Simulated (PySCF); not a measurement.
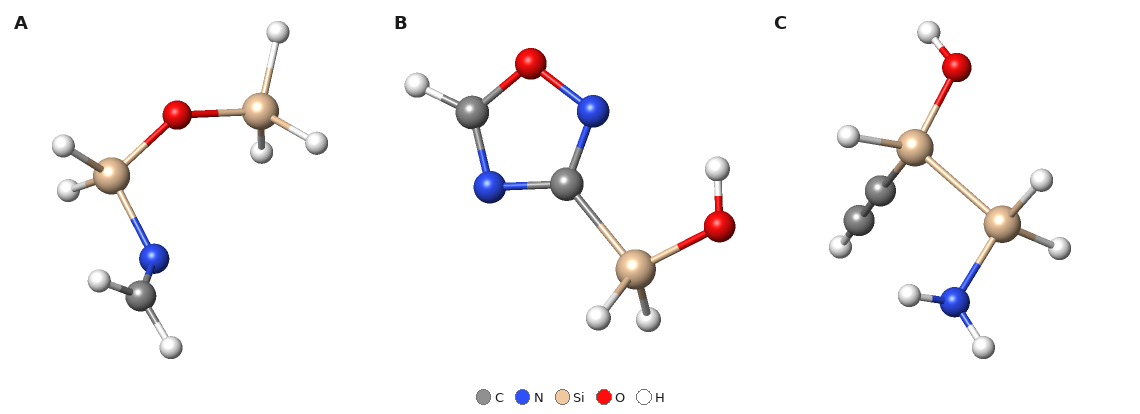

Figure made from data computed with PySCF.

Which panel belongs to which SMILES?
(1) C#C[Si@H](O)[SiH2]N
(2) O[SiH2]c1ncon1
(3) C=N[SiH2]O[SiH3]

Answer. A is (3), B is (2), C is (1).

Run times: 3 timed runs behind this (inputs of 11 to 13 atoms) took 78 s to 2.2 min of wall time each, on one thread of various Intel Xeon processors. The hosts were shared, so the times are rough.
